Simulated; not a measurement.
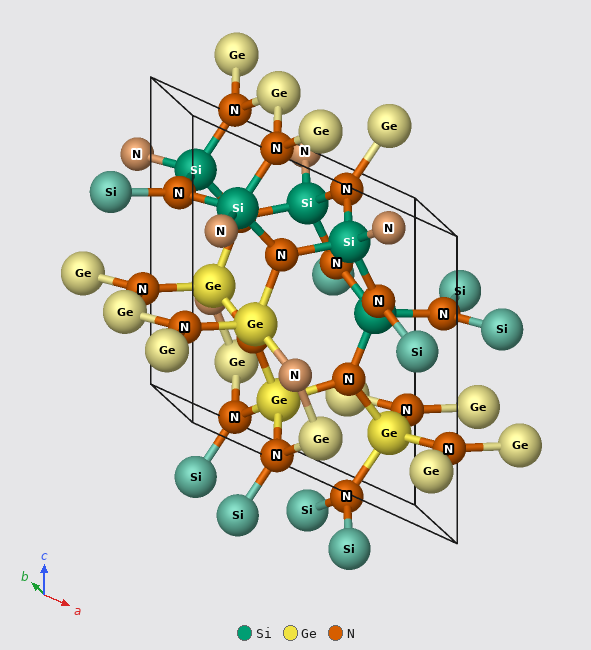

Drawn in the ball-and-stick manner and seen slightly off an axis. One conventional unit cell is framed, with atoms on its boundary repeated. Every bond is drawn to its end, so some atoms lie outside the box, in fainter colours.

Si₃Ge₃N₈, space group Pm (No. 6), a = 7.809 Å, b = 2.992 Å, c = 7.835 Å, α = 90.00°, β = 119.88°, γ = 90.00°. Origin of the cell: a structure type filled with these elements by a generator (whether the compound takes this form wasn't checked). Earlier steps of the study may have refined or changed the cell and positions. It went into a calculation with the program.

This one geometry was computed with an electronic-structure code (DFT, plane waves, PAW) at five levels of theory: PBE with spin-orbit coupling, PBE0, HSE06, r2SCAN and PBE. It was relaxed beforehand with r2SCAN.

**Which level gives the highest pressure at this volume, and what does that say about its equilibrium volume?**

Highest: PBE with spin-orbit coupling (6.1 GPa) and PBE (6.1 GPa), which points to the largest equilibrium volume. Lowest, with the smallest volume: PBE0 (-0.8 GPa) and HSE06 (-0.6 GPa). Levels within 0.5 GPa of each other can't be told apart.

**How does the band gap change with the level of theory?**

PBE: a gap of 3.38 eV, indirect; PBE with spin-orbit coupling: a gap of 3.38 eV, indirect; r2SCAN: a gap of 3.90 eV, indirect; HSE06: a gap of 4.91 eV, indirect; PBE0: a gap of 5.66 eV, indirect.

**Collect the results in a table.**

| level | cutoff (eV) | k-mesh of the run's cell | gap (eV) | pressure (GPa) |
| --- | --- | --- | --- | --- |
| PBE with spin-orbit coupling | 420 | 4×8×4 | 3.38 | 6.1 |
| PBE0 | 420 | 2×6×2 | 5.66 | -0.8 |
| HSE06 | 420 | 2×6×2 | 4.91 | -0.6 |
| r2SCAN | 500 | 4×8×4 | 3.90 | 0.0 |
| PBE | 420 | 4×8×4 | 3.38 | 6.1 |

Gaps are taken on the k-mesh, the band path or extra points of each run.

Timing: 5 timed runs behind this (inputs of 14 atoms) took 18 s to 2.4 min of wall time each (median 53 s), on one NVIDIA H100 GPU, with 2 threads of AMD EPYC 7R13 (Zen 3). Of these: PBE band structure, 18 s; r2SCAN single point, 29 s; HSE06 single point, 2 min; PBE0 single point, 2.4 min. This isn't a like-for-like benchmark. The hosts were shared with other jobs. The program was a development build.
